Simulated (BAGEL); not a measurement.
# singlet [SiH3O2]+ at 6 levels

Aim: a comparison of 6 runs (HF/STO-3G, HF/6-31G*, HF/def2-TZVP, B3LYP/6-31G*, B3LYP/def2-TZVP, RI-MP2/def2-TZVP) of singlet [SiH3O2]+. 

Program for the calculation: BAGEL 1.2.2.

13 further runs of the same task are left out: 13 set aside as unsound or not needed.

## Step 1: Starting point

[SiH3O2]+: 6 atoms, total charge +1, spin state singlet. SMILES of the parent species: `O[SiH]O`. The coordinates come from a PBE0-D4/def2-TZVP relaxation. This is one conformer, not always the lowest. That shape belongs to the parent species and isn't relaxed for this state.

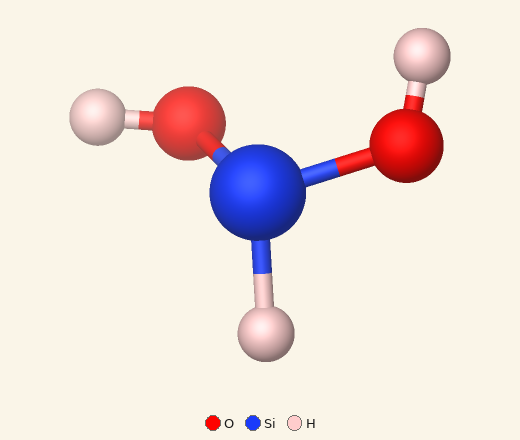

The structure, seen from a chosen angle (oxygen red, silicon blue, hydrogen pink).

## Step 2: The energy at HF/STO-3G (density fitting with qzvpp-jkfit) (run 1)

Input file input.json:

```json
{ "bagel": [

{
  "title": "molecule",
  "basis": "sto-3g",
  "df_basis": "qzvpp-jkfit",
  "angstrom": true,
  "geometry": [
    { "atom": "O", "xyz": [      -1.186200,      -0.443400,      -0.202500 ] },
    { "atom": "Si", "xyz": [       0.358900,       0.083300,      -0.457100 ] },
    { "atom": "O", "xyz": [       1.071000,       0.255000,       1.010900 ] },
    { "atom": "H", "xyz": [      -1.625300,      -0.879000,      -0.934700 ] },
    { "atom": "H", "xyz": [       0.393800,       1.459300,      -1.043800 ] },
    { "atom": "H", "xyz": [       0.987700,      -0.475200,       1.627200 ] }
  ]
},

{ "title": "hf", "charge": 1 },

{ "title": "print", "file": "orbitals.molden", "orbitals": true }

]}
```

Command:

```
$ BAGEL_NUM_THREADS=1 BAGEL input.json > input.out
```

What it wrote:

```text
* using 1 threads per process

  ===============================================================
  ===============================================================

  *** Geometry ***

  { "atom" : "O", "xyz" : [     -2.241593,     -0.837905,     -0.382670 ] },
  { "atom" : "Si", "xyz" : [      0.678223,      0.157414,     -0.863794 ] },
  { "atom" : "O", "xyz" : [      2.023897,      0.481880,      1.910324 ] },
  { "atom" : "H", "xyz" : [     -3.071372,     -1.661069,     -1.766327 ] },
  { "atom" : "H", "xyz" : [      0.744174,      2.757677,     -1.972496 ] },
  { "atom" : "H", "xyz" : [      1.866482,     -0.897998,      3.074962 ] },

  Number of auxiliary basis functions:      336

  Since a DF basis is specified, we compute 2- and 3-index integrals:
    o Being stored without compression. Storage requirement is 0.001 GB

  Number of basis functions:       22
  Number of electrons      :       33

    * METHOD: MOLECULE                             0.06

  *** RHF ***

  === Nuclear Repulsion ===
   111.6089976352

      * DIIS with orbital gradients will be used.

  === RHF iteration (sto-3g) ===
      0       -434.70041096          0.02537896           0.00
      1       -434.78748050          0.01268169           0.00
      2       -434.80770526          0.00138892           0.00
[... 12 lines of this table left out ...]
     15       -434.80844446          0.00000001           0.00
    * SCF iteration converged.

    * Permanent dipole moment:
           (   -0.285428,     0.815281,     1.253259) a.u.

    * METHOD: HF                                   0.12

    * METHOD: PRINT                                0.00

  ===============================================================
```

Run time: 0.34 s. Hardware: 1 thread of Arm Neoverse V2, shared host.

## Step 3: The energy at HF/6-31G(d) (density fitting with qzvpp-jkfit, spherical functions) (run 2)

Input file input.json:

```json
{ "bagel" : [

{
  "title" : "molecule",
  "basis" : "6-31gs.json",
  "df_basis" : "qzvpp-jkfit",
  "angstrom" : true,
  "geometry" : [
    { "atom" : "O", "xyz" : [      -1.186200,      -0.443400,      -0.202500 ] },
    { "atom" : "Si", "xyz" : [       0.358900,       0.083300,      -0.457100 ] },
    { "atom" : "O", "xyz" : [       1.071000,       0.255000,       1.010900 ] },
    { "atom" : "H", "xyz" : [      -1.625300,      -0.879000,      -0.934700 ] },
    { "atom" : "H", "xyz" : [       0.393800,       1.459300,      -1.043800 ] },
    { "atom" : "H", "xyz" : [       0.987700,      -0.475200,       1.627200 ] }
  ]
},

{ "title" : "hf", "charge" : 1 },

{ "title" : "print", "file" : "orbitals.molden", "orbitals" : true }

]}
```

The basis set 6-31G* is read from a file made from the Basis Set Exchange's data (not shown).

Command:

```
$ BAGEL_NUM_THREADS=1 BAGEL input.json > input.out
```

What it wrote:

```text
* using 1 threads per process

  ===============================================================
  ===============================================================

  *** Geometry ***

  { "atom" : "O", "xyz" : [     -2.241593,     -0.837905,     -0.382670 ] },
  { "atom" : "Si", "xyz" : [      0.678223,      0.157414,     -0.863794 ] },
  { "atom" : "O", "xyz" : [      2.023897,      0.481880,      1.910324 ] },
  { "atom" : "H", "xyz" : [     -3.071372,     -1.661069,     -1.766327 ] },
  { "atom" : "H", "xyz" : [      0.744174,      2.757677,     -1.972496 ] },
  { "atom" : "H", "xyz" : [      1.866482,     -0.897998,      3.074962 ] },

  Number of auxiliary basis functions:      336

  Since a DF basis is specified, we compute 2- and 3-index integrals:
    o Being stored without compression. Storage requirement is 0.007 GB

  Number of basis functions:       52
  Number of electrons      :       33

    * METHOD: MOLECULE                             0.08

  *** RHF ***

  === Nuclear Repulsion ===
   111.6089976352

      * DIIS with orbital gradients will be used.

  === RHF iteration (6-31gs.json) ===
      0       -439.83879282          0.03705545           0.01
      1       -439.98199495          0.02743382           0.01
      2       -440.11818636          0.00187539           0.01
[... 11 lines of this table left out ...]
     14       -440.11941714          0.00000001           0.01
    * SCF iteration converged.

    * Permanent dipole moment:
           (   -0.372778,     0.939411,     1.550092) a.u.

    * METHOD: HF                                   0.24

    * METHOD: PRINT                                0.01

  ===============================================================
```

It took 0.48 s on 1 thread of Arm Neoverse V2, shared host.

Runs 3 to 5 aren't shown in full; the table further down has their settings and results.

## Step 4: A single-point energy at RI-MP2/def2-TZVP (density fitting with qzvpp-jkfit) (run 6)

Input file job.json:

```json
{ "bagel": [

{
  "title": "molecule",
  "basis": "def2-tzvp.json",
  "df_basis": "qzvpp-jkfit",
  "angstrom": "true",
  "geometry": [
    { "atom": "O", "xyz": [      -1.186200,      -0.443400,      -0.202500 ] },
    { "atom": "Si", "xyz": [       0.358900,       0.083300,      -0.457100 ] },
    { "atom": "O", "xyz": [       1.071000,       0.255000,       1.010900 ] },
    { "atom": "H", "xyz": [      -1.625300,      -0.879000,      -0.934700 ] },
    { "atom": "H", "xyz": [       0.393800,       1.459300,      -1.043800 ] },
    { "atom": "H", "xyz": [       0.987700,      -0.475200,       1.627200 ] }
  ]
},

{ "title": "hf", "charge": 1 },

{ "title": "mp2", "charge": 1, "ncore": 7 }

]}
```

The basis set def2-TZVP is read from a file made from the Basis Set Exchange's data (not shown).

Command:

```
$ BAGEL_NUM_THREADS=1 BAGEL job.json > job.out
```

What it wrote:

```text
* using 1 threads per process

  ===============================================================
  ===============================================================

  *** Geometry ***

[... 30 lines left out ...]
    * SCF iteration converged.
[... 1 line left out ...]
    * Permanent dipole moment:
[... 2 lines left out ...]
    * METHOD: HF                                   0.66

  *** RHF ***

  === Nuclear Repulsion ===
   111.6089976352

      * DIIS with orbital gradients will be used.

  === RHF iteration (def2-tzvp.json) ===
      0       -440.24165565          0.00000000           0.03
    * SCF iteration converged.

    * Permanent dipole moment:
           (   -0.357586,     0.857853,     1.460654) a.u.

  === DF-MP2 calculation ===

    * freezing 7 orbitals
    * 3-index integral transformation done
    * assembly done

      MP2 correlation energy:   -0.5794288154      0.03

      MP2 total energy:       -440.8210844697

    * METHOD: MP2                                  0.11

  ===============================================================
```

It took 1.1 s on 1 thread of Arm Neoverse V2, shared host; peak memory 0.11 GiB.

## Step 5: Overview of the runs

| run | level | frozen core orbitals | energy (Eh) | HOMO energy (eV) | LUMO energy (eV) | HOMO–LUMO gap (eV) | wall time |
| --- | --- | --- | --- | --- | --- | --- | --- |
| 1 | HF/STO-3G (density fitting with qzvpp-jkfit) | – | -434.808444 | -17.34 | -4.34 | 13.01 | 0.34 s |
| 2 | HF/6-31G* (density fitting with qzvpp-jkfit, spherical functions) | – | -440.119417 | -20.34 | -7.21 | 13.13 | 0.48 s |
| 3 | HF/def2-TZVP (density fitting with qzvpp-jkfit) | – | -440.241656 | -20.42 | -7.22 | 13.20 | 0.99 s |
| 4 | B3LYP/6-31G* (density fitting with qzvpp-jkfit, spherical functions) | – | -441.461708 | -15.87 | -10.62 | 5.24 | 2.3 s |
| 5 | B3LYP/def2-TZVP (density fitting with qzvpp-jkfit) | – | -441.586776 | -16.07 | -10.71 | 5.35 | 6 s |
| 6 | RI-MP2/def2-TZVP (density fitting with qzvpp-jkfit) | 7 | -440.821084 | – | – | – | 1.1 s |

## Step 6: What came out

```
                                          quantity          value
                               run 6: total energy  -440.82108 Eh
run 6: correlation energy (7 core orbitals frozen)     -579.4 mEh
```

**Reading.** Over runs 1, 2, 3, 4, 5 the HOMO–LUMO gap runs from 5.24 eV (B3LYP/6-31G*) to 13.20 eV (HF/def2-TZVP). The two ends differ in method and basis. In run 1 the basis is minimal, so the values are rough. All runs together took 11 s, the longest 6 s.
